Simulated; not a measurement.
# Geometry relaxation of SnO (part 1 of 2)

The run: geometry relaxation of SnO (slab, 4 atoms in the cell). Method and program: DFT PBE+D3(BJ), scalar-relativistic, plane waves, PAW, no spin polarisation.

It belongs to a series of runs on one base structure; here: sheet relaxed with its cell in the plane.

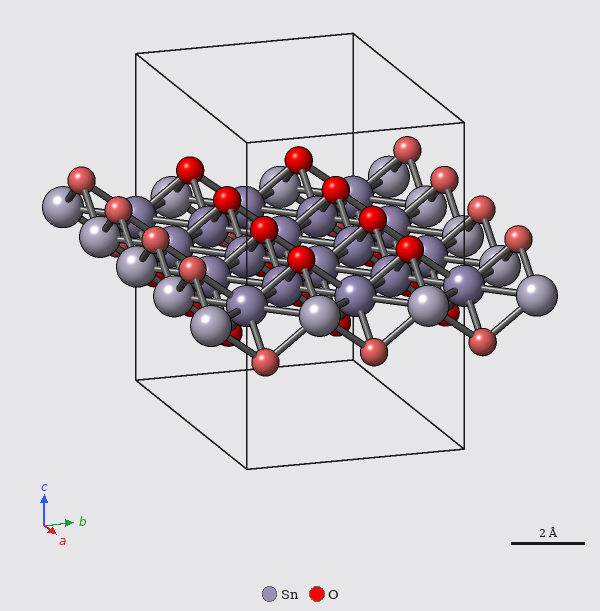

The input geometry (ball-and-stick view of the 3 × 2 repeat of the cell, with the vacuum cut short, seen slightly off an axis; neighbours outside the cell are drawn fainter). Near neighbours in the crystal (not all of them lie inside the picture): Sn has 4 O at 1.98 Å and 4 Sn at 2.24 Å; O has 4 Sn at 1.98 Å.

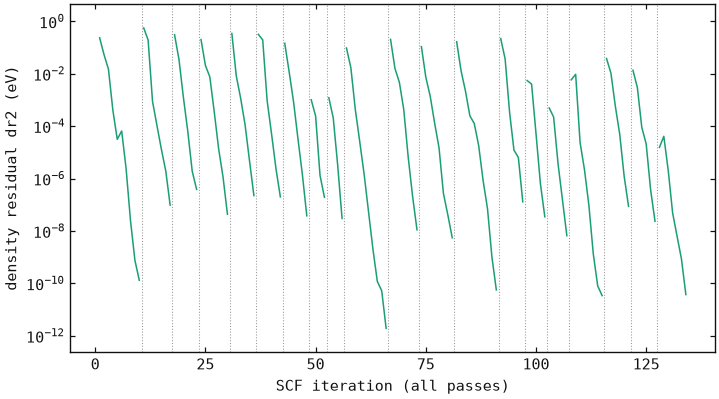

Convergence of the self-consistent field: density residual dr2 against the SCF iteration. The dotted lines part the SCF passes of the relaxation: geometry steps, rejected trials and re-solves on a re-selected basis. The 20 passes take 4 to 10 iterations each, 134 in all.

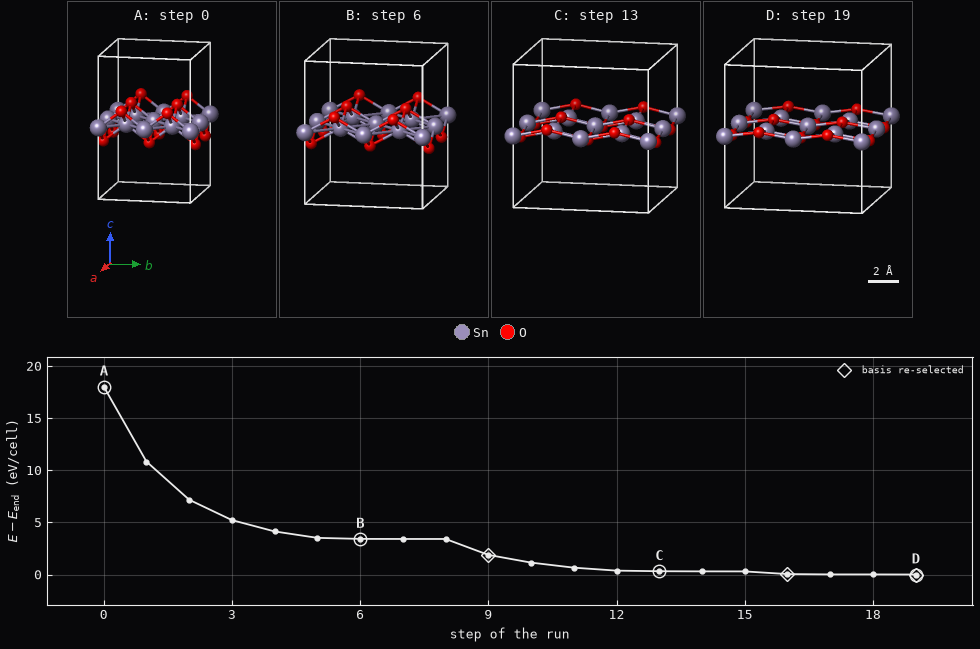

Frames of the relaxation (ball-and-stick view of the 2 × 2 repeat of the cell, with the vacuum cut short, seen slightly off an axis) above the curves, on which the letters mark them (the first geometry is step 0 here and step 1 in the log).

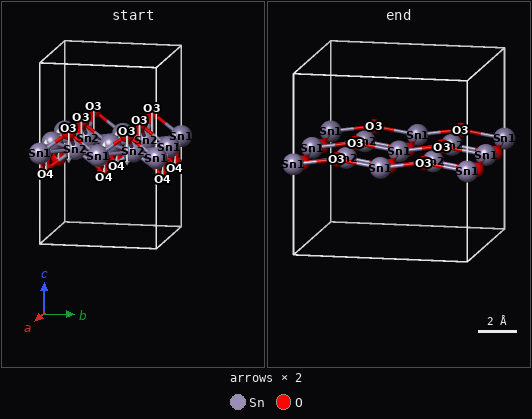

Before (left) and after (right) the relaxation, at one scale (ball-and-stick view of the 2 × 2 repeat of the cell, with the vacuum cut short, seen slightly off an axis). The white arrows give the displacements (without the part carried along by the change of the cell), magnified 2 times. The largest moves relative to the cell, 0.83 Å, are those of O3 and O4. Sn stays in place. In the plane the drawn cell goes a 6.338 → 9.447 Å (+49.1 %), b 6.338 → 9.447 Å (+49.1 %). Among the contacts that change: Sn1–Sn2 2.241 → 3.340 Å, Sn1–O3 1.981 → 2.389 Å. Among the angles that change: O3–Sn1–O3 106.3° → 162.8°, Sn1–O3–Sn1 106.3° → 162.8°, Sn1–O3–Sn2 68.9° → 88.7°. The energy falls by 18.019 eV per cell of the calculation in 16 geometry steps. Largest force component: 11 eV/Å at the start, 0.0027 eV/Å at the end. 2 further SCFs at an unchanged geometry re-selected the plane-wave basis for the new cell. The energy change given includes the shifts at the re-selections in mid-walk, which come without any move. A last SCF at the same geometry on a re-selected plane-wave basis shifts the energy by −9.1 meV per cell of the calculation. (Atoms are counted from 1 in the order of the input.)

The input that produced these results follows, with the program's output.

Input file:
```yaml
crystal:
  lattice:
    - [3.1688, 0.0, 0.0]
    - [0.0, 3.1688, 0.0]
    - [0.0, 0.0, 19.3765998815]
  atoms:
    - { symbol: Sn, position: [0.0, 0.0, 0.5] }
    - { symbol: Sn, position: [0.5, 0.5, 0.5] }
    - { symbol: O, position: [0.0, 0.5, 0.5613265458] }
    - { symbol: O, position: [0.5, 0.0, 0.4386734542] }
basis:
  ecutwfc: 420.0
  fft_grid_basis: typed
kpoints:
  mp_grid: { grid: [10, 10, 1] }
hamiltonian:
  xc: pbe
  dispersion: d3bj
  pseudopotentials: { kind: paw }
scf:
  occupations: { method: gaussian, width: 0.05 }
output:
  forces: true
  eigenvalues: true
  stress: true
efield:
  axis: 3
  dipole_correction: true
  ramp_width: 0.04
relax:
  adjacent_minimum: "off"
  f_tol: 0.02
  max_steps: 60
  cell: { fix: [c, alpha, beta], stress_tol: 0.05 }
```

Run as:
```bash
dft run input.yaml --threads 1 --pin off --max-ram 2211MiB --backend cpu --events-out ev --progress --plain --runs-dir out
```

Log:
```
Engine: dft, x86_64-unknown-linux-gnu
Pseudopotentials: kind: paw
Pseudopotential: Sn, paw, valence charge 14, recommended cutoff 420 eV (normal), Sn.paw
Pseudopotential: O, paw, valence charge 6, recommended cutoff 420 eV (normal), O.paw
Functional definition: PBE
  parameter kappa = 0.804
  parameter beta = 0.06672455060314922
  exchange = pbe_x(kappa = kappa, mu = beta*pi^2/3)
  correlation = pbe_c(beta = beta)
Crystal: 4 atoms, lattice volume = 194.566 Å³
Basis set: ecut = 420 eV, 3817 PW (Γ), exchange–correlation on 48×48×270 points (8 copies of the dense FFT grid, shifted against one another)
Bands: 24, of which v1, the nominal top of the filled ones, is band 20 counted from 1 (19 counted from 0)
Symmetry: 8 space group operations
k-points: 21 of 100
Non-local potential: Sn, projectors of the file, l = 0: 2, l = 1: 2, l = 2: 2, l = 3: 2
Non-local potential: O, projectors of the file, l = 0: 2, l = 1: 2, l = 2: 1
PAW form: soft (Blöchl's): semilocal exchange-correlation on the pseudo side does not see the compensation charge
PAW one-centre angular grid: Sn, 590 points (default); XC on 64 Gauss nodes
PAW one-centre angular grid: O, 110 points (default); XC on 64 Gauss nodes
Initial density: superposition of atomic densities (neutral atoms: chi_scale 0, normalization atom), corrected by the library's trained network
Initial wavefunctions: pseudopotential atomic-orbital guess
Functional: x = pbe(κ = 0.804, μ = 0.2195149727645171), c = pbe(β = 0.06672455060314922)
SCF iter   1: F=—  HF=-13163.028750 eV  |F-HF|=—  |Δ(HF+E_count)|=         —  Δρ=8.98e-3  dr2=2.37e-1  ethr=1.77e-3  p=0.000 e·Å  D=1.50e-13 V/Å  ΔV_dip=-0.00 eV  dr2_dipole=4.33e-9  V_vac-E_F(+/−)=2.65/2.65 eV  ⟨swp⟩=11.2  Hψ=3781  notcnv=0
efield: sawtooth ramp at fractional position 0.9800 (placed from the atoms, in the widest stretch of the axis that holds none; the zero of the levels goes with the place), width 0.0400; the density the first Hamiltonian is built on has a dipole p = 0.000 e·Å; the dipole correction subtracts the counter field D = 1.50e-13 V/Å, which shifts the + side's vacuum level by -0.00 eV against the − side's; the planar-averaged density in the ramp window peaks in size at 2.9e-5 e/Å³
preconditioner: auto → Resta (q_TF=auto, 2.096 Å⁻¹)  ε∞=1.7  [insulator: Δε(μ)=0.189 eV  Ē_g=20.389 eV  σ=0.050 eV  W_gap=0.99  n_scr=32 (ndim 8)  ℏωp=16.8 eV  f_vac=0.737  D(μ)=0.05/eV (n_scr^D=0)  ε∞_Penn≈1.7  vacuum switching on, ρ_ref=3.0e-2 e/Å³]
SCF iter   2: F=—  HF=-13162.951643 eV  |F-HF|=—  |Δ(HF+E_count)|=   7.71e-2  Δρ=4.28e-3  dr2=5.34e-2  ethr=5.94e-4  p=-0.000 e·Å  D=-2.82e-5 V/Å  ΔV_dip=0.00 eV  dr2_dipole=1.61e-8  V_vac-E_F(+/−)=3.37/3.37 eV  ⟨swp⟩=4.4  Hψ=1336  notcnv=0
SCF iter   3: F=—  HF=-13162.947577 eV  |F-HF|=—  |Δ(HF+E_count)|=   4.07e-3  Δρ=2.51e-3  dr2=1.50e-2  ethr=1.34e-4  p=0.000 e·Å  D=2.73e-5 V/Å  ΔV_dip=-0.00 eV  dr2_dipole=2.96e-8  V_vac-E_F(+/−)=3.75/3.75 eV  ⟨swp⟩=3.9  Hψ=1087  notcnv=0
SCF iter   4: F=—  HF=-13162.960886 eV  |F-HF|=—  |Δ(HF+E_count)|=   1.33e-2  Δρ=2.74e-4  dr2=4.08e-4  ethr=3.76e-5  p=-0.000 e·Å  D=-6.15e-5 V/Å  ΔV_dip=0.00 eV  dr2_dipole=1.15e-7  V_vac-E_F(+/−)=4.05/4.05 eV  ⟨swp⟩=5.4  Hψ=1402  notcnv=0
SCF iter   5: F=—  HF=-13162.960879 eV  |F-HF|=—  |Δ(HF+E_count)|=   6.77e-6  Δρ=1.45e-4  dr2=3.14e-5  ethr=1.02e-6  p=0.000 e·Å  D=1.02e-4 V/Å  ΔV_dip=-0.00 eV  dr2_dipole=3.35e-7  V_vac-E_F(+/−)=4.13/4.13 eV  ⟨swp⟩=3.0  Hψ=1134  notcnv=0
SCF iter   6: F=—  HF=-13162.960941 eV  |F-HF|=—  |Δ(HF+E_count)|=   6.20e-5  Δρ=1.22e-4  dr2=6.57e-5  ethr=7.86e-8  p=-0.001 e·Å  D=-4.90e-4 V/Å  ΔV_dip=0.01 eV  dr2_dipole=8.36e-6  V_vac-E_F(+/−)=4.14/4.13 eV  ⟨swp⟩=3.0  Hψ=1042  notcnv=0
SCF iter   7: F=—  HF=-13162.960932 eV  |F-HF|=—  |Δ(HF+E_count)|=   8.80e-6  Δρ=2.79e-5  dr2=2.46e-6  ethr=7.86e-8  p=0.000 e·Å  D=8.10e-5 V/Å  ΔV_dip=-0.00 eV  dr2_dipole=2.40e-7  V_vac-E_F(+/−)=4.14/4.14 eV  ⟨swp⟩=3.1  Hψ=1027  notcnv=0
iter 8 did not close the SCF: its close was put off until two iterations running show no level that it waits for move by more than its bar (scf_convergence_deferred on its scf_iter line)
SCF iter   8: F=-13162.960932 eV  HF=-13162.960932 eV  |F-HF|=1.36e-8  |Δ(HF+E_count)|=   2.89e-8  Δρ=4.26e-6  dr2=2.52e-8  ethr=2.50e-10  p=0.000 e·Å  D=7.17e-6 V/Å  ΔV_dip=-0.00 eV  dr2_dipole=6.38e-10  V_vac-E_F(+/−)=4.13/4.13 eV  ⟨swp⟩=12.9  Hψ=4083  notcnv=0
iter 9 did not close the SCF: its close was put off until two iterations running show no level that it waits for move by more than its bar (scf_convergence_deferred on its scf_iter line)
SCF iter   9: F=-13162.960932 eV  HF=-13162.960932 eV  |F-HF|=2.53e-10  |Δ(HF+E_count)|=   2.70e-8  Δρ=6.41e-7  dr2=7.64e-10  ethr=6.31e-11  p=0.000 e·Å  D=1.92e-7 V/Å  ΔV_dip=-0.00 eV  dr2_dipole=1.14e-11  V_vac-E_F(+/−)=4.13/4.13 eV  ⟨swp⟩=5.1  Hψ=2541  notcnv=0
SCF iter  10: F=-13162.960932 eV  HF=-13162.960932 eV  |F-HF|=5.64e-11  |Δ(HF+E_count)|=  6.22e-10  Δρ=2.91e-7  dr2=1.31e-10  ethr=1.91e-12  p=-0.000 e·Å  D=-7.07e-7 V/Å  ΔV_dip=0.00 eV  dr2_dipole=1.93e-12  V_vac-E_F(+/−)=4.13/4.13 eV  ⟨swp⟩=2.2  Hψ=1687  notcnv=0
SCF 1 converged in 10 iterations: F = -13162.960932 eV  dr2 = 1.31e-10
  greatest PAW one-centre occupation: 0.995 electrons in one spin orbital (limit 2), on the Sn atom at site 1 (counted from 0), in its partial waves of l = 2
relax step   1: F+E_penalty+E_count = -13162.96093216 eV  Δ(F+E_penalty+E_count) = +0.000e0 eV  max|allowed force component| = 1.109e1 eV/Å  Δτ_max = 0.0000 Å  P = +45.488 GPa  Ω = 194.566 Å³  fix = [c, alpha, beta]  reactions: c +21.698 GPa  (10 SCF iters, dr2 threshold 1.00e-7 eV, accepted)
Crystal: 4 atoms, lattice volume = 213.983 Å³
Basis set: ecut = 420 eV, 4209 PW (Γ), exchange–correlation on 48×48×270 points (8 copies of the dense FFT grid, shifted against one another)
Initial density: handed on by an earlier stage of this run
Initial wavefunctions: those handed on with the density
iter 1 solved again at ethr=1.39e-3 eV; its pass at ethr=3.10e-3 eV (dr2=5.55e-1 eV) is discarded
SCF iter   1: F=—  HF=-13170.334335 eV  |F-HF|=—  |Δ(HF+E_count)|=         —  Δρ=1.78e-2  dr2=5.63e-1  ethr=1.39e-3  p=-0.000 e·Å  D=-7.07e-7 V/Å  ΔV_dip=0.00 eV  dr2_dipole=5.68e-12  V_vac-E_F(+/−)=4.19/4.19 eV  ⟨swp⟩=1.0  Hψ=3767  notcnv=0
efield: sawtooth ramp at fractional position 0.9800 (handed on by an earlier solve), width 0.0400; the density the first Hamiltonian is built on has a dipole p = -0.000 e·Å; the dipole correction subtracts the counter field D = -7.07e-7 V/Å, which shifts the + side's vacuum level by +0.00 eV against the − side's; the planar-averaged density in the ramp window peaks in size at 2.6e-7 e/Å³
preconditioner: auto → LDOS  [insulator: Δε(μ)=0.070 eV  Ē_g=19.493 eV  σ=0.050 eV  W_gap=0.68  n_scr=32 (ndim 8)  ℏωp=16.1 eV  f_vac=0.738  D(μ)=1.13/eV (n_scr^D=6)  ε∞_Penn≈1.7  β→1.0]
SCF iter   2: F=—  HF=-13170.230537 eV  |F-HF|=—  |Δ(HF+E_count)|=   1.04e-1  Δρ=1.00e-2  dr2=1.95e-1  ethr=1.39e-3  p=0.000 e·Å  D=3.15e-7 V/Å  ΔV_dip=-0.00 eV  dr2_dipole=2.04e-11  V_vac-E_F(+/−)=5.83/5.83 eV  ⟨swp⟩=4.2  Hψ=1279  notcnv=0
SCF iter   3: F=—  HF=-13170.158790 eV  |F-HF|=—  |Δ(HF+E_count)|=   7.17e-2  Δρ=9.51e-4  dr2=8.88e-4  ethr=4.86e-4  p=0.000 e·Å  D=2.83e-7 V/Å  ΔV_dip=-0.00 eV  dr2_dipole=9.38e-12  V_vac-E_F(+/−)=5.24/5.24 eV  ⟨swp⟩=3.1  Hψ=983  notcnv=0
SCF iter   4: F=—  HF=-13170.159355 eV  |F-HF|=—  |Δ(HF+E_count)|=   5.65e-4  Δρ=2.80e-4  dr2=1.07e-4  ethr=2.22e-6  p=-0.000 e·Å  D=-3.33e-8 V/Å  ΔV_dip=0.00 eV  dr2_dipole=6.82e-14  V_vac-E_F(+/−)=5.22/5.22 eV  ⟨swp⟩=3.2  Hψ=1164  notcnv=0
SCF iter   5: F=—  HF=-13170.159401 eV  |F-HF|=—  |Δ(HF+E_count)|=   4.60e-5  Δρ=9.63e-5  dr2=1.34e-5  ethr=2.67e-7  p=0.000 e·Å  D=1.89e-7 V/Å  ΔV_dip=-0.00 eV  dr2_dipole=3.73e-12  V_vac-E_F(+/−)=5.23/5.23 eV  ⟨swp⟩=3.4  Hψ=1185  notcnv=0
SCF iter   6: F=—  HF=-13170.159400 eV  |F-HF|=—  |Δ(HF+E_count)|=   1.15e-6  Δρ=3.58e-5  dr2=1.97e-6  ethr=3.35e-8  p=-0.000 e·Å  D=-1.74e-7 V/Å  ΔV_dip=0.00 eV  dr2_dipole=1.94e-12  V_vac-E_F(+/−)=5.23/5.23 eV  ⟨swp⟩=2.8  Hψ=913  notcnv=0
SCF iter   7: F=-13170.159399 eV  HF=-13170.159399 eV  |F-HF|=1.06e-7  |Δ(HF+E_count)|=   2.66e-7  Δρ=7.81e-6  dr2=9.72e-8  ethr=1.00e-9  p=0.000 e·Å  D=1.99e-7 V/Å  ΔV_dip=-0.00 eV  dr2_dipole=1.47e-12  V_vac-E_F(+/−)=5.23/5.23 eV  ⟨swp⟩=10.7  Hψ=3064  notcnv=0
the search or the solves at the SCF's close seem to have found levels that the self-consistency loop had missed (the run counts 1). By its estimate they hold under 1e-12 electrons; where the run keeps them, the occupations were computed again with them
SCF 2 converged in 7 iterations: F = -13170.159399 eV  dr2 = 9.72e-8
  greatest PAW one-centre occupation: 0.993 electrons in one spin orbital (limit 2), on the Sn atom at site 1 (counted from 0), in its partial waves of l = 2
relax step   2: F+E_penalty+E_count = -13170.15939944 eV  Δ(F+E_penalty+E_count) = -7.198e0 eV  max|allowed force component| = 5.041e0 eV/Å  Δτ_max = 0.1231 Å  P = +24.871 GPa  Ω = 213.983 Å³  energy of the carried Pulay correction = -2.773e-2 eV  fix = [c, alpha, beta]  reactions: c +9.789 GPa  (7 SCF iters, dr2 threshold 4.00e-7 eV, accepted)
[... from here on the SCF iterations and repeated set-up lines of each step are left out, up to the last step ...]
SCF 3 converged in 6 iterations: F = -13173.819711 eV  dr2 = 3.88e-7
relax step   3: F+E_penalty+E_count = -13173.81971142 eV  Δ(F+E_penalty+E_count) = -3.660e0 eV  max|allowed force component| = 2.098e0 eV/Å  Δτ_max = 0.0674 Å  P = +13.693 GPa  Ω = 234.621 Å³  energy of the carried Pulay correction = -5.447e-2 eV  fix = [c, alpha, beta]  reactions: c +3.683 GPa  (6 SCF iters, dr2 threshold 4.00e-7 eV, accepted)
SCF 4 converged in 7 iterations: F = -13175.771023 eV  dr2 = 4.33e-8
relax step   4: F+E_penalty+E_count = -13175.77102295 eV  Δ(F+E_penalty+E_count) = -1.951e0 eV  max|allowed force component| = 6.510e-1 eV/Å  Δτ_max = 0.0232 Å  P = +7.207 GPa  Ω = 256.014 Å³  energy of the carried Pulay correction = -7.963e-2 eV  fix = [c, alpha, beta]  reactions: c +0.679 GPa  (7 SCF iters, dr2 threshold 4.00e-7 eV, accepted)
SCF 5 converged in 6 iterations: F = -13176.858200 eV  dr2 = 2.24e-7
relax step   5: F+E_penalty+E_count = -13176.85819994 eV  Δ(F+E_penalty+E_count) = -1.087e0 eV  max|allowed force component| = 3.345e-1 eV/Å  Δτ_max = 0.0191 Å  P = +3.301 GPa  Ω = 278.382 Å³  energy of the carried Pulay correction = -1.036e-1 eV  fix = [c, alpha, beta]  reactions: c -1.263 GPa  (6 SCF iters, dr2 threshold 4.00e-7 eV, accepted)
SCF 6 converged in 6 iterations: F = -13177.474535 eV  dr2 = 2.00e-7
relax step   6: F+E_penalty+E_count = -13177.47453496 eV  Δ(F+E_penalty+E_count) = -6.163e-1 eV  max|allowed force component| = 2.933e-1 eV/Å  Δτ_max = 0.1406 Å  P = +0.695 GPa  Ω = 302.141 Å³  energy of the carried Pulay correction = -1.267e-1 eV  fix = [c, alpha, beta]  reactions: c -1.503 GPa  (6 SCF iters, dr2 threshold 4.00e-7 eV, accepted)
SCF 7 converged in 6 iterations: F = -13177.572849 eV  dr2 = 3.80e-8
relax step   7: F+E_penalty+E_count = -13177.57284873 eV  Δ(F+E_penalty+E_count) = -9.831e-2 eV  max|allowed force component| = 1.802e-1 eV/Å  Δτ_max = 0.1137 Å  P = -0.934 GPa  Ω = 317.826 Å³  energy of the carried Pulay correction = -1.408e-1 eV  fix = [c, alpha, beta]  reactions: c -1.614 GPa  (6 SCF iters, dr2 threshold 4.00e-7 eV, accepted)
SCF 8 converged in 4 iterations: F = -13177.579643 eV  dr2 = 1.94e-7
relax step   8: F+E_penalty+E_count = -13177.57964280 eV  Δ(F+E_penalty+E_count) = -6.794e-3 eV  max|allowed force component| = 8.461e-2 eV/Å  Δτ_max = 0.0088 Å  P = -0.608 GPa  Ω = 316.466 Å³  energy of the carried Pulay correction = -1.396e-1 eV  fix = [c, alpha, beta]  reactions: c -1.472 GPa  (4 SCF iters, dr2 threshold 4.00e-7 eV, accepted)
SCF 9 converged in 4 iterations: F = -13177.581035 eV  dr2 = 3.02e-8
relax step   9: F+E_penalty+E_count = -13177.58103488 eV  Δ(F+E_penalty+E_count) = -1.392e-3 eV  max|allowed force component| = 3.282e-3 eV/Å  Δτ_max = 0.0138 Å  P = -0.448 GPa  Ω = 316.341 Å³  energy of the carried Pulay correction = -1.395e-1 eV  fix = [c, alpha, beta]  reactions: c -1.372 GPa  (4 SCF iters, dr2 threshold 4.00e-7 eV, accepted)
SCF 10 converged in 10 iterations: F = -13179.108258 eV  dr2 = 1.92e-12
relax step  10: F+E_penalty+E_count = -13179.10825751 eV  Δ(F+E_penalty+E_count) = -1.527e0 eV  max|allowed force component| = 8.938e-2 eV/Å  Δτ_max = 0.0000 Å  P = +3.877 GPa  Ω = 316.341 Å³  fix = [c, alpha, beta]  reactions: c +0.098 GPa  stress off target by 5.77e0 GPa on what of the cell is left free  SCF on the basis re-selected at this cell (its energy is not comparable with the rows above)  (10 SCF iters)
SCF 11 converged in 7 iterations: F = -13179.847897 eV  dr2 = 1.11e-8
relax step  11: F+E_penalty+E_count = -13179.84789720 eV  Δ(F+E_penalty+E_count) = -7.396e-1 eV  max|allowed force component| = 5.615e-2 eV/Å  Δτ_max = 0.1517 Å  P = +2.789 GPa  Ω = 341.637 Å³  energy of the carried Pulay correction = -2.058e-2 eV  fix = [c, alpha, beta]  reactions: c +0.082 GPa  (7 SCF iters, dr2 threshold 4.00e-7 eV, accepted)
SCF 12 converged in 8 iterations: F = -13180.333393 eV  dr2 = 5.51e-9
relax step  12: F+E_penalty+E_count = -13180.33339335 eV  Δ(F+E_penalty+E_count) = -4.855e-1 eV  max|allowed force component| = 1.787e-1 eV/Å  Δτ_max = 0.1030 Å  P = +1.452 GPa  Ω = 367.223 Å³  energy of the carried Pulay correction = -5.301e-2 eV  fix = [c, alpha, beta]  reactions: c -0.120 GPa  (8 SCF iters, dr2 threshold 4.00e-7 eV, accepted)
SCF 13 converged in 10 iterations: F = -13180.617715 eV  dr2 = 5.64e-11
```

Timing: the run behind this (4 atoms in its input) took 2.7 min of wall time on one thread of Intel Xeon 6975P-C (Granite Rapids), with a peak memory of 0.64 GiB. The host was shared, so the time is rough. The program was a development build.
